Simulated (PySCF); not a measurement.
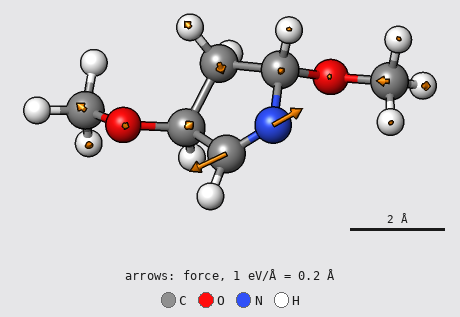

Starting geometry of C$_{6}$H$_{11}$NO$_{2}$ with the computed forces as orange arrows. The picture is a ball-and-stick view, seen at a tilt.

The start comes from GFN2-xTB. Its atoms were then displaced at random by about 0.01 Å.

Theory: PBE0-D3(BJ)/def2-SVP geometry optimisation, gas phase in PySCF 2.14.0, density-fitted response routines. 

Q: What follows when this structure is relaxed?

A: It isn't relaxed: the largest force vector, on a C atom, is 4.64 eV/Å. The final displacements have little in common with the starting forces (cosine between the two patterns 0.07). The energy falls by 22.2 kJ/mol in 12 geometry steps. An H atom moves most after the best rigid fit: 0.34 Å. Largest moves by element: H 0.34 Å, N 0.19 Å, C 0.18 Å, O 0.15 Å. Some distances before and after: C–N 1.217 → 1.267 Å, C–C 1.541 → 1.510 Å, C–H 1.071 → 1.101 Å, C–C 1.555 → 1.530 Å. Bond angles that change, for instance: C–C–H 111.4° → 115.6°, C–C–H 118.4° → 121.5°, C–N–C 110.3° → 107.8°.

The PBE0-D3(BJ)/def2-SVP geometry optimisation behind this (20 atoms in its input) needed 5.2 min of wall time on one thread of AMD EPYC 7R43, with a peak memory of 0.7 GiB. The host was shared with other jobs.
